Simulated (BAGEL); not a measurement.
# HF/STO-3G (density fitting with qzvpp-jkfit) run of GeSiH5F (SMILES [F][GeH2][SiH3])

Aim: the vertical singlet–triplet gap of GeSiH5F at HF/STO-3G (density fitting with qzvpp-jkfit), from 2 runs. 

The calculation is run with BAGEL 1.2.2.

3 further runs of the same task are left out: 1 that didn't finish, 2 set aside as unsound or not needed.

## 1. Starting point

The species is GeSiH5F (8 atoms), meant as a singlet with charge 0. SMILES: `[F][GeH2][SiH3]`. Geometry: relaxed at PBE0-D4/def2-TZVP.

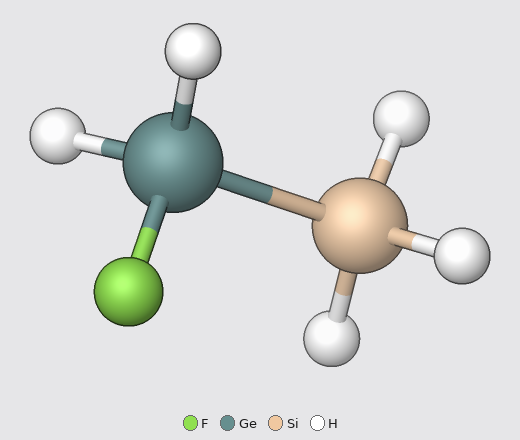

Viewed from a chosen angle; fluorine green, germanium teal, silicon light orange, hydrogen white.

## 2. A single-point energy at HF/STO-3G (density fitting with qzvpp-jkfit)

hf.json reads:

```json
{ "bagel": [

{
  "title": "molecule",
  "basis": "sto-3g",
  "df_basis": "qzvpp-jkfit",
  "angstrom": true,
  "geometry": [
    { "atom": "F", "xyz": [   -2.004400,    1.117400,   -0.231100 ] },
    { "atom": "Ge", "xyz": [   -0.457300,    0.603500,   -0.870600 ] },
    { "atom": "Si", "xyz": [    0.596000,   -0.672200,    0.846600 ] },
    { "atom": "H", "xyz": [   -0.786700,   -0.198700,   -2.142400 ] },
    { "atom": "H", "xyz": [    0.284000,    1.901000,   -1.239500 ] },
    { "atom": "H", "xyz": [    0.792000,    0.176100,    2.048900 ] },
    { "atom": "H", "xyz": [    1.917000,   -1.138600,    0.347700 ] },
    { "atom": "H", "xyz": [   -0.248200,   -1.845400,    1.184800 ] }
  ]
},
{
  "title": "hf"
},
{
  "title": "print",
  "file": "orbitals.molden",
  "orbitals": true
}

]}
```

Run with:

```sh
$ BAGEL_NUM_THREADS=1 BAGEL hf.json > hf.out
```

What it wrote:

```text
* using 1 threads per process

  ===============================================================
  ===============================================================

  *** Geometry ***

  { "atom" : "F", "xyz" : [     -3.787767,      2.111580,     -0.436716 ] },
  { "atom" : "Ge", "xyz" : [     -0.864172,      1.140450,     -1.645196 ] },
  { "atom" : "Si", "xyz" : [      1.126277,     -1.270274,      1.599842 ] },
  { "atom" : "H", "xyz" : [     -1.486648,     -0.375489,     -4.048549 ] },
  { "atom" : "H", "xyz" : [      0.536682,      3.592369,     -2.342316 ] },
  { "atom" : "H", "xyz" : [      1.496663,      0.332781,      3.871860 ] },
  { "atom" : "H", "xyz" : [      3.622605,     -2.151642,      0.657058 ] },
  { "atom" : "H", "xyz" : [     -0.469030,     -3.487301,      2.238948 ] },

  Number of auxiliary basis functions:      561

  Since a DF basis is specified, we compute 2- and 3-index integrals:
    o Being stored without compression. Storage requirement is 0.006 GB

  Number of basis functions:       37
  Number of electrons      :       60

    * METHOD: MOLECULE                             0.26

  *** RHF ***

  === Nuclear Repulsion ===
   272.6403222070

      * DIIS with orbital gradients will be used.

  === RHF iteration (sto-3g) ===
      0      -2438.25889024          0.00980239           0.04
      1      -2438.32270000          0.00196428           0.04
      2      -2438.32595945          0.00067417           0.04
      3      -2438.32645803          0.00008485           0.04
      4      -2438.32646570          0.00001103           0.04
      5      -2438.32646579          0.00000136           0.04
      6      -2438.32646579          0.00000037           0.04
      7      -2438.32646579          0.00000008           0.04
      8      -2438.32646579          0.00000002           0.04
      9      -2438.32646579          0.00000000           0.04
    * SCF iteration converged.

    * Permanent dipole moment:
           (   -0.541394,     0.252073,     0.055543) a.u.

    * METHOD: HF                                   0.53

    * METHOD: PRINT                                0.00

  ===============================================================
```

Run time: 0.91 s. Hardware: 1 thread of Arm Neoverse V1, shared host.

## 3. The triplet, same level

input.json reads:

```json
{ "bagel" : [

{
  "title" : "molecule",
  "basis" : "sto-3g",
  "df_basis" : "qzvpp-jkfit",
  "angstrom" : true,
  "geometry" : [
    { "atom" : "F", "xyz" : [      -2.004400,       1.117400,      -0.231100 ] },
    { "atom" : "Ge", "xyz" : [      -0.457300,       0.603500,      -0.870600 ] },
    { "atom" : "Si", "xyz" : [       0.596000,      -0.672200,       0.846600 ] },
    { "atom" : "H", "xyz" : [      -0.786700,      -0.198700,      -2.142400 ] },
    { "atom" : "H", "xyz" : [       0.284000,       1.901000,      -1.239500 ] },
    { "atom" : "H", "xyz" : [       0.792000,       0.176100,       2.048900 ] },
    { "atom" : "H", "xyz" : [       1.917000,      -1.138600,       0.347700 ] },
    { "atom" : "H", "xyz" : [      -0.248200,      -1.845400,       1.184800 ] }
  ]
},

{ "title" : "uhf", "nopen" : 2 },

{ "title" : "print", "file" : "orbitals.molden", "orbitals" : true }

]}
```

Run with:

```sh
$ BAGEL_NUM_THREADS=1 BAGEL input.json > input.out
```

What it wrote:

```text
* using 1 threads per process

  ===============================================================
  ===============================================================

  *** Geometry ***

  { "atom" : "F", "xyz" : [     -3.787767,      2.111580,     -0.436716 ] },
  { "atom" : "Ge", "xyz" : [     -0.864172,      1.140450,     -1.645196 ] },
  { "atom" : "Si", "xyz" : [      1.126277,     -1.270274,      1.599842 ] },
  { "atom" : "H", "xyz" : [     -1.486648,     -0.375489,     -4.048549 ] },
  { "atom" : "H", "xyz" : [      0.536682,      3.592369,     -2.342316 ] },
  { "atom" : "H", "xyz" : [      1.496663,      0.332781,      3.871860 ] },
  { "atom" : "H", "xyz" : [      3.622605,     -2.151642,      0.657058 ] },
  { "atom" : "H", "xyz" : [     -0.469030,     -3.487301,      2.238948 ] },

  Number of auxiliary basis functions:      561

  Since a DF basis is specified, we compute 2- and 3-index integrals:
    o Being stored without compression. Storage requirement is 0.006 GB

  Number of basis functions:       37
  Number of electrons      :       60

    * METHOD: MOLECULE                             0.25

  *** Open-shell HF ***

  === Nuclear Repulsion ===
   272.6403222070

      * DIIS with orbital gradients will be used.

  === UHF iteration (sto-3g) ===
      0      -2437.78821622          0.02025721           0.08
      1      -2437.91578661          0.01866090           0.08
      2      -2437.98981203          0.00791144           0.08
      3      -2438.01740096          0.00565471           0.08
      4      -2438.04306597          0.00248720           0.08
      5      -2438.04797753          0.00078412           0.08
      6      -2438.04881748          0.00054283           0.08
      7      -2438.04933677          0.00042354           0.07
      8      -2438.04961704          0.00032273           0.08
      9      -2438.04970435          0.00023012           0.08
     10      -2438.04980987          0.00011803           0.08
     11      -2438.04986880          0.00003615           0.08
     12      -2438.04987642          0.00001025           0.08
     13      -2438.04987737          0.00000330           0.08
     14      -2438.04987758          0.00000135           0.08
     15      -2438.04987763          0.00000048           0.08
     16      -2438.04987763          0.00000019           0.08
     17      -2438.04987763          0.00000014           0.08
     18      -2438.04987763          0.00000010           0.08
     19      -2438.04987763          0.00000007           0.08
     20      -2438.04987763          0.00000004           0.08
     21      -2438.04987763          0.00000003           0.08
     22      -2438.04987763          0.00000003           0.08
     23      -2438.04987763          0.00000003           0.08
     24      -2438.04987763          0.00000003           0.08
     25      -2438.04987763          0.00000003           0.08
     26      -2438.04987763          0.00000002           0.08
     27      -2438.04987763          0.00000002           0.08
     28      -2438.04987763          0.00000001           0.08
     29      -2438.04987763          0.00000001           0.08
    * SCF iteration converged.

    * S^2 (UHF) is 2.0062

    * Permanent dipole moment:
           (    0.702827,    -0.238778,    -0.278909) a.u.

    * METHOD: UHF                                  2.40

    * METHOD: PRINT                                0.00

  ===============================================================
```

Run time: 2.8 s. Hardware: 1 thread of Arm Neoverse V1, shared host.

## 4. Results

At HF/STO-3G (density fitting with qzvpp-jkfit):

| quantity | value |
| --- | --- |
| singlet: total energy | -2438.32647 Eh |
| singlet: dipole moment | 1.52 D |
| singlet: HOMO energy | -8.54 eV |
| singlet: LUMO energy | 10.34 eV |
| singlet: HOMO–LUMO gap | 18.88 eV |
| triplet: total energy | -2438.04988 Eh |
| triplet: dipole moment | 2.02 D |
| triplet: ⟨S²⟩ | 2.006 |
| vertical energy of the triplet above the singlet | 7.526 eV |

In words: At this shape the triplet lies 7.53 eV (174 kcal/mol) above the singlet. In a minimal basis such a difference can be off by several eV, whatever the method.
